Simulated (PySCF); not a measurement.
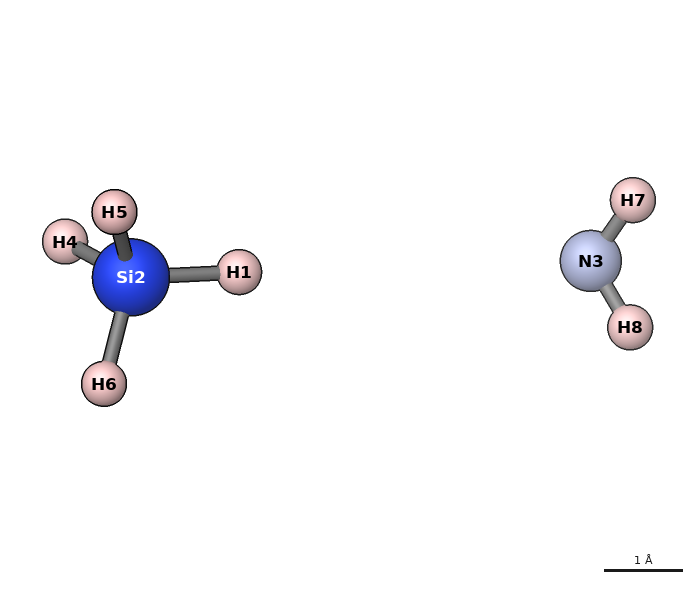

Figure made from data computed with PySCF.

The atoms are numbered. Charge 0, doublet. Geometry: start.

Which atoms are bonded, and how long are the bonds?

| bond | length (Å) |
| --- | --- |
| H1–Si2 | 1.460 |
| Si2–H4 | 1.461 |
| Si2–H5 | 1.462 |
| Si2–H6 | 1.462 |
| N3–H7 | 1.014 |
| N3–H8 | 1.015 |

Time and hardware: the PBE0-D4/def2-SVP run behind this (8 atoms in its input) needed 45 s on 4 threads of AMD EPYC 9B14. The host was shared, so the time is rough.
